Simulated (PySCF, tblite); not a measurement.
**CH8GeSSi2: geometry, infrared bands and NMR shifts**

Aim: predict the infrared bands and NMR shifts of CH8GeSSi2 (`C[Si@@H]1[SiH2][GeH2][S]1`).

The runs use tblite 0.8.0 and PySCF 2.14.0, with density-fitted response routines of our own; the level of theory stands in each step. All values are computed, except where a source is named. Atoms are numbered from 0 throughout.

### Step 1. Starting geometry

13 atoms, charge 0, multiplicity 1; geometry from: force field or distance geometry start.

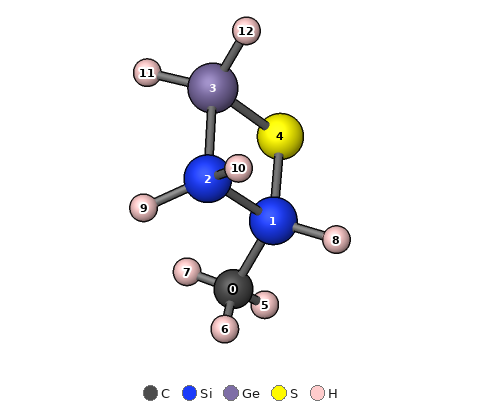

As it starts; carbon dark grey, silicon blue, germanium purple, sulfur yellow, hydrogen pink, atoms numbered; sticks join atoms by distance.

### Step 2. Optimising the geometry with GFN2-xTB

The job: settings as JSON, then the geometry in Å.

```
{"job": {"kind": "relax", "xc": "GFN2-xTB", "basis": "xTB"}, "charge": 0, "multiplicity": 1}
C      2.169300     0.022000    -0.365200
Si     0.671300     0.371100     0.703100
Si    -0.900600    -1.139800     0.368500
Ge    -2.111000     0.635700    -0.466500
S     -0.443600     2.057700    -0.039500
H      2.878400     0.860500    -0.275100
H      2.643400    -0.916600    -0.042900
H      1.842300    -0.065000    -1.416700
H      1.023600     0.516400     2.135400
H     -0.556400    -2.107400    -0.675700
H     -1.481000    -1.665100     1.612800
H     -2.380300     0.487500    -1.976800
H     -3.359800     0.943400     0.420900
```

The run is started by

```console
OMP_NUM_THREADS=1 python probes_run.py task.json out
```

One launch serves the whole session: the jobs run in the order shown.

Output:

```text
step      E/eV     max force
  0    -404.23953    1.957
  1    -404.35344    0.649
  2    -404.41268    0.564
  3    -404.46263    0.580
  4    -404.53616    0.758
  5    -404.60336    0.760
  6    -404.65403    0.624
  7    -404.68784    0.448
  8    -404.70922    0.462
  9    -404.72560    0.441
 10    -404.74095    0.300
 11    -404.74745    0.194
 12    -404.75047    0.164
 13    -404.75295    0.159
 14    -404.75534    0.168
 15    -404.75760    0.185
 16    -404.75988    0.143
 17    -404.76189    0.144
 18    -404.76316    0.105
 19    -404.76386    0.072
 20    -404.76446    0.093
 21    -404.76524    0.104
 22    -404.76621    0.097
 23    -404.76699    0.066
 24    -404.76736    0.041
 25    -404.76754    0.034
 26    -404.76774    0.049
 27    -404.76803    0.062
 28    -404.76843    0.058
 29    -404.76886    0.066
 30    -404.76925    0.055
 31    -404.76961    0.051
 32    -404.77001    0.068
 33    -404.77046    0.077
 34    -404.77088    0.057
 35    -404.77118    0.040
 36    -404.77138    0.041
 37    -404.77159    0.052
 38    -404.77186    0.070
 39    -404.77220    0.081
 40    -404.77255    0.071
 41    -404.77282    0.042
 42    -404.77300    0.038
 43    -404.77315    0.031
 44    -404.77333    0.044
 45    -404.77355    0.048
 46    -404.77377    0.034
 47    -404.77392    0.027
 48    -404.77400    0.023
 49    -404.77407    0.020
 50    -404.77415    0.024
 51    -404.77422    0.024
 52    -404.77427    0.017
 53    -404.77431    0.019
 54    -404.77434    0.016
 55    -404.77437    0.013
 56    -404.77439    0.012
 57    -404.77440    0.012
 58    -404.77442    0.010
 59    -404.77444    0.013
 60    -404.77447    0.016
 61    -404.77450    0.020
 62    -404.77454    0.023
 63    -404.77458    0.022
 64    -404.77463    0.021
 65    -404.77468    0.025
 66    -404.77473    0.018
 67    -404.77477    0.016
 68    -404.77480    0.016
 69    -404.77486    0.024
 70    -404.77493    0.031
 71    -404.77500    0.026
 72    -404.77504    0.016
 73    -404.77507    0.014
 74    -404.77510    0.017
 75    -404.77516    0.027
 76    -404.77526    0.036
 77    -404.77539    0.033
 78    -404.77549    0.021
 79    -404.77553    0.009
```

Hardware: 1 thread of Arm Neoverse N1, shared host.

The steps of the relaxation: (not every step is listed)

```tsv
step	energy from step 0 (eV)	largest force (eV/Å)
0	0.0000	1.9573
1	-0.1139	0.6493
2	-0.1732	0.5644
3	-0.2231	0.5795
4	-0.2966	0.7580
5	-0.3638	0.7600
6	-0.4145	0.6237
7	-0.4483	0.4481
8	-0.4697	0.4619
14	-0.5158	0.1679
20	-0.5249	0.0929
26	-0.5282	0.0485
32	-0.5305	0.0680
38	-0.5323	0.0702
44	-0.5338	0.0439
50	-0.5346	0.0237
56	-0.5349	0.0117
62	-0.5350	0.0229
68	-0.5353	0.0164
74	-0.5356	0.0171
75	-0.5356	0.0272
76	-0.5357	0.0356
77	-0.5359	0.0327
78	-0.5360	0.0214
79	-0.5360	0.0091
```

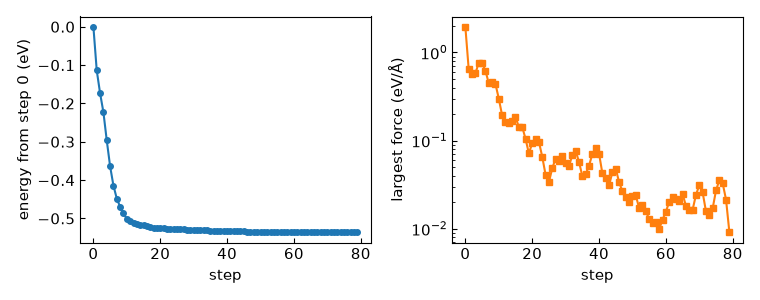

Energy and largest force along the relaxation.

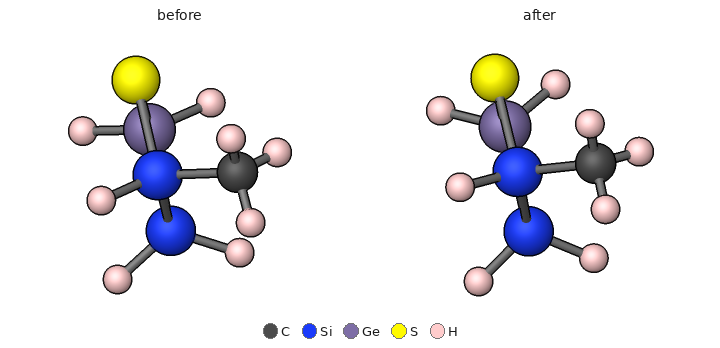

Before and after, at one scale.

Close pairs (by a distance rule), those that changed most:

```tsv
bond	before (Å)	after (Å)	change (Å)
Si1–Si2	2.206	2.346	+0.140
Si2–Ge3	2.305	2.383	+0.078
Ge3–H12	1.563	1.526	-0.036
Ge3–S4	2.233	2.262	+0.029
Si1–S4	2.154	2.181	+0.027
C0–Si1	1.873	1.900	+0.027
C0–H7	1.105	1.087	-0.018
C0–H5	1.102	1.086	-0.016
```

The end geometry stands in the next job.

### Step 3. Vibrational analysis with GFN2-xTB

The job: settings as JSON, then the geometry in Å.

```
{"job": {"kind": "ir", "xc": "GFN2-xTB", "basis": "xTB"}, "charge": 0, "multiplicity": 1}
C      2.302579     0.078437    -0.355917
Si     0.740244     0.292328     0.703354
Si    -0.959436    -1.295829     0.396687
Ge    -2.212028     0.552526    -0.436976
S     -0.472972     1.944182    -0.043248
H      2.886125     0.994568    -0.370634
H      2.930549    -0.710651     0.046193
H      2.061529    -0.172967    -1.385510
H      1.113576     0.638858     2.079674
H     -0.793750    -2.361896    -0.596083
H     -1.600305    -1.893298     1.570800
H     -2.588083     0.764450    -1.901483
H     -3.412417     1.169777     0.275418
```

Output:

```text
mode    cm-1     km/mol
  1      39.0      0.89
  2     117.3      0.50
  3     119.2      0.86
  4     153.3      5.60
  5     207.4      1.36
  6     254.3     25.22
  7     311.5      9.35
  8     331.0      0.89
  9     343.2      5.44
 10     400.2     10.15
 11     413.9     41.36
 12     466.7      5.31
 13     483.1    176.92
 14     539.8      9.27
 15     579.3    209.66
 16     618.6    213.45
 17     635.8    254.47
 18     747.4     66.26
 19     774.0    291.59
 20     807.2     85.98
 21     825.4     81.82
 22     861.9    358.54
 23    1362.5     13.12
 24    1471.7      0.11
 25    1475.0      2.08
 26    1759.0    404.75
 27    1836.5    551.15
 28    2188.8    137.92
 29    2211.1    298.21
 30    2221.1    440.13
 31    3028.5     17.70
 32    3037.0      6.56
 33    3041.1     22.24
```

Hardware: 1 thread of Arm Neoverse N1, shared host.

The strongest bands and the atoms that carry them (share of the mass-weighted mode):

```tsv
cm⁻¹	km/mol	atoms
619	213.4	H8 62 %
636	254.5	H11 25 %, H8 24 %, H12 23 %
774	291.6	H9 45 %, H10 45 %
862	358.5	H12 48 %, H11 48 %
1759	404.8	H11 52 %, H12 47 %
1836	551.1	H12 52 %, H11 47 %
2211	298.2	H9 83 %
2221	440.1	H10 87 %
```

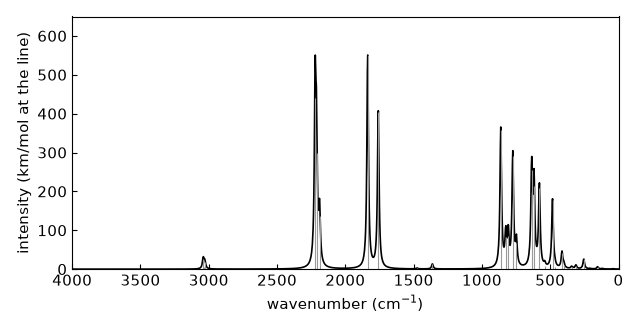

The infrared spectrum from these modes, unscaled. Lines are broadened to a width of 14 cm⁻¹ (Lorentzian).

### Step 4. NMR shieldings: PBE0/pcSseg-1

The job, as its differences from that of step 3:

```diff
@@ -1,2 +1,2 @@
-{"job": {"kind": "ir", "xc": "GFN2-xTB", "basis": "xTB"}, "charge": 0, "multiplicity": 1}
+{"job": {"kind": "nmr", "xc": "PBE0", "basis": "pcSseg-1"}, "charge": 0, "multiplicity": 1}
 C      2.302579     0.078437    -0.355917
```

Method: GIAO PBE0/pcSseg-1 NMR shielding, non-relativistic, gas phase.

Output:

```text
coarse grid: 51512 points
cycle   1  E = -3096.1134121038  dE = -4.351e-01  |g| = 9.233e-01  |ddm| = 3.471e+00
cycle   2  E = -3096.0507149871  dE =  6.270e-02  |g| = 1.008e+00  |ddm| = 1.450e+00
cycle   3  E = -3096.1933547542  dE = -1.426e-01  |g| = 1.215e-01  |ddm| = 1.055e+00
cycle   4  E = -3096.1971085846  dE = -3.754e-03  |g| = 4.028e-02  |ddm| = 2.336e-01
cycle   5  E = -3096.1975902538  dE = -4.817e-04  |g| = 6.660e-03  |ddm| = 6.838e-02
cycle   6  E = -3096.1976020542  dE = -1.180e-05  |g| = 2.229e-03  |ddm| = 1.201e-02
cycle   7  E = -3096.1976036184  dE = -1.564e-06  |g| = 3.007e-04  |ddm| = 3.335e-03
final grid: 102824 points
cycle   8  E = -3096.1976783971  dE = -3.713e-08  |g| = 3.036e-04  |ddm| = 1.789e-03
cycle   9  E = -3096.1976783889  dE =  8.263e-09  |g| = 3.405e-04  |ddm| = 1.022e-03
cycle  10  E = -3096.1976784273  dE = -3.840e-08  |g| = 2.615e-05  |ddm| = 5.335e-04
cycle  11  E = -3096.1976784274  dE = -1.723e-10  |g| = 7.439e-06  |ddm| = 4.336e-05
converged SCF energy = -3096.1976784274

GIAO shielding tensors (ppm)
atom      isotropic    diamagn.    paramagn.     s11        s22        s33       span
  0 C      181.399     253.048     -71.649    169.497    180.216    194.483     24.987
  1 Si     348.229     878.141    -529.912    285.862    357.276    401.550    115.689
  2 Si     413.021     879.900    -466.879    326.317    418.829    493.917    167.600
  3 Ge    1479.610    2759.409   -1279.799   1337.175   1444.374   1657.281    320.106
  4 S      706.285    1059.377    -353.092    547.557    730.304    840.994    293.437
  5 H       30.885      28.987       1.898     26.621     28.281     37.753     11.133
  6 H       31.530      29.227       2.303     27.097     28.060     39.432     12.335
  7 H       30.879      31.147      -0.268     26.675     29.820     36.141      9.465
  8 H       25.961      28.569      -2.608     22.082     24.539     31.262      9.180
  9 H       27.043      28.739      -1.696     23.699     24.884     32.545      8.846
 10 H       26.923      28.582      -1.659     23.457     24.841     32.470      9.013
 11 H       26.269      29.589      -3.320     19.673     21.715     37.418     17.745
 12 H       26.331      29.273      -2.942     19.770     21.665     37.557     17.787
```

Run time: 42 s. Hardware: 1 thread of Arm Neoverse N1, shared host; peak memory 0.76 GiB.

Shifts follow as δ = σ(reference) − σ, with reference shieldings (ppm) from runs at the same level and on the same kind of geometry: 1H TMS 31.72, 13C TMS 186.9, 29Si TMS 349.2, 33S CS2 504, 73Ge GeMe4 1331. The references are single molecules in the gas phase. Atoms listed in one row are averaged.

```tsv
atoms	environment	σ (ppm)	δ (ppm)
C0	methyl carbon bonded to Si	181.4	5.5
H8	hydrogen on a silicon bonded to C, S, Si, in a 4-membered ring	25.96	5.76
H11	hydrogen on a germanium bonded to S, Si, in a 4-membered ring	26.27	5.45
H12	hydrogen on a germanium bonded to S, Si, in a 4-membered ring	26.33	5.39
H10	hydrogen on a silicon bonded to Ge, Si, in a 4-membered ring	26.92	4.79
H9	hydrogen on a silicon bonded to Ge, Si, in a 4-membered ring	27.04	4.67
H5, H6, H7	hydrogen on a methyl carbon bonded to Si	31.10	0.62
Si1	silicon bonded to C, S, Si, H, in a 4-membered ring	348.2	0.9
Si2	silicon bonded to Ge, Si, 2 H, in a 4-membered ring	413.0	-63.9
Ge3	germanium bonded to S, Si, 2 H, in a 4-membered ring	1480	-149
S4	sulfur bonded to Ge, Si, in a 4-membered ring	706	-203
```

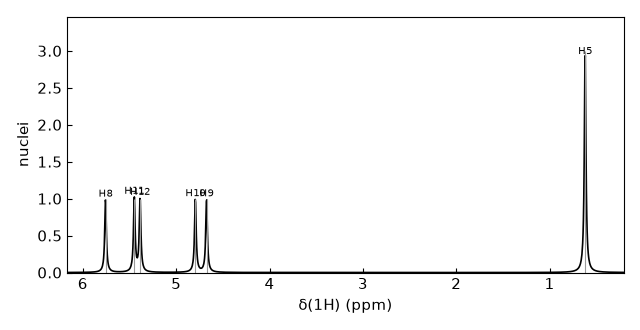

1H lines at the computed shifts, without couplings. Lines are broadened to a width of 0.02 ppm (Lorentzian).

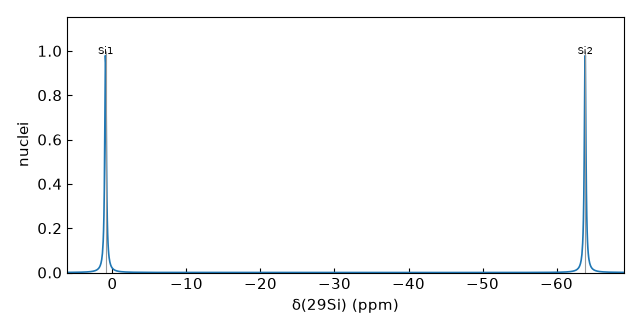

29Si lines at the computed shifts, without couplings. Lines are broadened to a width of 0.26 ppm (Lorentzian).

Charges from the same density, by scheme (e):

```tsv
atoms	Mulliken	IAO	Hirshfeld	ESP fit
C0	-0.59	-0.71	-0.21	-0.46
Si1	0.46	0.59	0.26	0.47
Si2	0.23	0.17	0.16	0.01
Ge3	-0.10	0.31	0.22	0.16
S4	-0.40	-0.45	-0.21	-0.37
```

Hirshfeld charges:

C0 -0.21; Si1 0.26; Si2 0.16; Ge3 0.22; S4 -0.21; H5 0.05; H6 0.04; H7 0.04; H8 -0.08; H9 -0.07; H10 -0.07; H11 -0.07; H12 -0.07

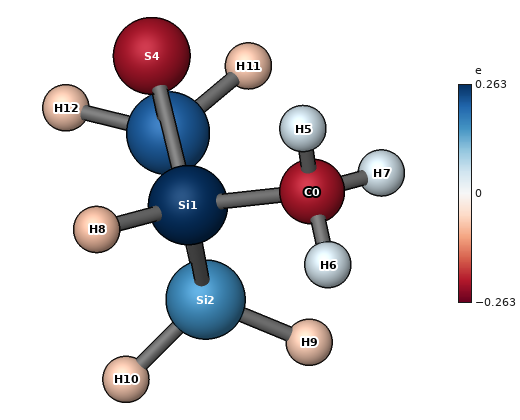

Hirshfeld charges, as colours on the atoms.

Mayer bond orders: C0–Si1 0.94, Si1–Si2 0.85, Si2–Ge3 0.87, Ge3–S4 1.02, S4–Si1 0.99.

Ring of atoms Si1, Si2, Ge3, S4: NICS(0) -0.7, NICS(1) -1.1, NICS(1)zz 9.0 ppm (means of both faces).

### Step 5. Results

| quantity | value |
| --- | --- |
| strongest single infrared mode (GFN2-xTB) | 1836 cm⁻¹, 551 km/mol |
| zero-point energy (GFN2-xTB) | 48.1 kcal/mol |
| 13C shifts against TMS (PBE0/pcSseg-1) | 5.5 ppm |
| 1H shifts against TMS (PBE0/pcSseg-1, means over atoms taken as alike) | 5.76, 5.45, 5.39, 4.79, 4.67, 0.62 ppm |
| 29Si shifts against TMS (PBE0/pcSseg-1) | 0.9, -63.9 ppm |
| 73Ge shifts against GeMe4 (PBE0/pcSseg-1) | -149 ppm |
| 33S shifts against CS2 (PBE0/pcSseg-1) | -203 ppm |

Over 79 steps the energy fell by 0.536 eV; of the close pairs, Si1–Si2 changed most, 2.206 to 2.346 Å. No mode is imaginary among the 33: a minimum at this level. The strongest single mode, at 1836 cm⁻¹, moves mainly H12 and H11. GFN2-xTB is a fitted tight-binding method: band positions and strengths are rough. Its intensities can rank the bands wrongly. At PBE0/pcSseg-1: The largest span, 320 ppm, is at Ge3, where the paramagnetic term is -1280 ppm. Spin-orbit coupling is left out, which matters for shieldings and couplings at and beside the heavy atoms.
